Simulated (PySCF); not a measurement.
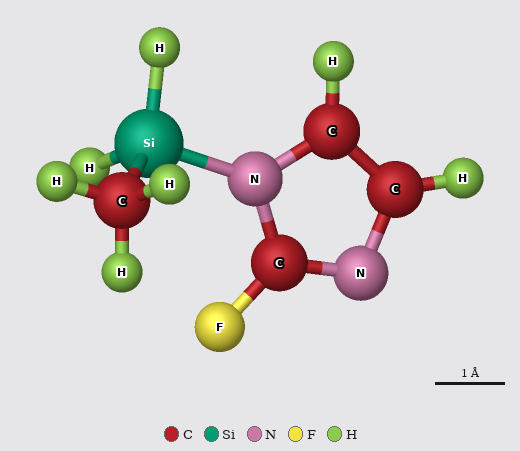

Figure 1. The structure as given in the input (ball-and-stick view, seen at a tilt). Bond lengths as drawn: C–C 1.32 Å, C–F 1.29 Å, C–H 1.04 to 1.06 Å, C–N 1.25 to 1.34 Å, C–Si 1.84 Å, H–Si 1.42 Å and N–Si 1.71 Å.

## C₄H₇FN₂Si: excited-state calculation

System: C₄H₇FN₂Si, SMILES C[SiH2]n1ccnc1F.
Method: TDDFT PBE0/cc-pVDZ, vertical, gas phase, core orbitals frozen in the response (PySCF 2.14.0).

Some settings of this run were made unusual or wrong on purpose. The geometry comes from this level: GFN2-xTB, altered.

Input file:
```
{"job": {"kind": "uv", "xc": "PBE0", "basis": "cc-pVDZ", "nstates": 6, "ntriplets": 2, "tda": false, "scf": {"guess": "random", "max_cycle": 82}}, "charge": 0, "multiplicity": 1}
C     -2.200507     0.364862     0.558691
Si    -1.127545    -0.567183    -0.602520
N      0.500059    -0.193032    -0.216674
C      1.451985     0.386994    -0.954322
C      2.537683     0.449915    -0.211967
N      2.301495    -0.078673     0.984312
C      1.104010    -0.435116     0.923567
F      0.447457    -1.004681     1.872615
H     -3.218038     0.170241     0.369302
H     -2.051466     1.406324     0.474424
H     -2.003159     0.094365     1.559169
H     -1.243328    -0.140389    -1.950290
H     -1.240552    -1.974459    -0.463514
H      1.261739     0.695002    -1.926467
H      3.475885     0.833582    -0.437582
```

The first line tells a small driver script what to run in PySCF; the rest is the geometry in Å.

Hardware: 1 CPU thread, shared host.

Launched with:
```bash
OMP_NUM_THREADS=1 python <driver script> task.json out
```

Output:
```
start from random orthonormal orbitals
final grid: 127952 points
cycle   1  E = -596.1694438283  dE = -3.958e+02  |g| = 9.917e+00  |ddm| = 5.154e+02
cycle   2  E = -494.7383452958  dE =  1.014e+02  |g| = 1.352e+01  |ddm| = 1.305e+02
cycle   3  E = -605.3116560213  dE = -1.106e+02  |g| = 9.848e+00  |ddm| = 1.121e+02
cycle   4  E = -599.2194320317  dE =  6.092e+00  |g| = 9.429e+00  |ddm| = 4.623e+01
cycle   5  E = -650.6761063891  dE = -5.146e+01  |g| = 3.392e+00  |ddm| = 2.421e+01
cycle   6  E = -654.3048821740  dE = -3.629e+00  |g| = 1.739e+00  |ddm| = 7.256e+00
cycle   7  E = -654.8867998576  dE = -5.819e-01  |g| = 5.931e-01  |ddm| = 2.844e+00
cycle   8  E = -654.9413005196  dE = -5.450e-02  |g| = 2.495e-01  |ddm| = 1.011e+00
cycle   9  E = -654.9523575423  dE = -1.106e-02  |g| = 1.482e-01  |ddm| = 5.156e-01
cycle  10  E = -654.9566040686  dE = -4.247e-03  |g| = 5.141e-02  |ddm| = 2.535e-01
cycle  11  E = -654.9572130476  dE = -6.090e-04  |g| = 1.273e-02  |ddm| = 9.250e-02
cycle  12  E = -654.9572495304  dE = -3.648e-05  |g| = 2.516e-03  |ddm| = 2.314e-02
cycle  13  E = -654.9572508135  dE = -1.283e-06  |g| = 1.019e-03  |ddm| = 4.964e-03
cycle  14  E = -654.9572510380  dE = -2.245e-07  |g| = 1.789e-04  |ddm| = 1.751e-03
cycle  15  E = -654.9572510448  dE = -6.842e-09  |g| = 5.766e-05  |ddm| = 3.554e-04
cycle  16  E = -654.9572510456  dE = -7.435e-10  |g| = 1.451e-05  |ddm| = 1.083e-04
converged SCF energy = -654.9572510456

Static polarisability (au): isotropic 67.149, principal 50.223 67.824 83.401

Singlet excitations
state   eV       nm        f      main configurations
  1   6.2464    198.5   0.00220   H->L 0.93
  2   6.6281    187.1   0.01799   H->L+1 0.83, H->L+2 0.10
  3   7.2736    170.5   0.07340   H->L+2 0.80
  4   7.3655    168.3   0.00126   H-1->L+1 0.62, H-1->L 0.24, H-1->L+2 0.12
  5   7.6000    163.1   0.01425   H->L+3 0.77, H-2->L+1 0.09
  6   7.8981    157.0   0.01050   H-2->L 0.61, H-1->L 0.23

Triplet excitations (Tamm-Dancoff, eV): 4.8925 6.1054
```

What the run reported:

- outcome: converged
- total energy: −654.957251 hartree
- HOMO: −6.41 eV
- LUMO: 0.88 eV
- dipole moment: 3.79 D
- mean polarisability: 67.15 a.u.
- lowest singlet excitation: 6.25 eV
- wall time: 26 s
- peak memory: 0.7 GiB

What went wrong:

Some settings of this run were drawn to be unusual or wrong. It converged; results that depend on the unusual settings are not reference values.

Hardware: one thread of Arm Neoverse V2. The machine was shared with other jobs.
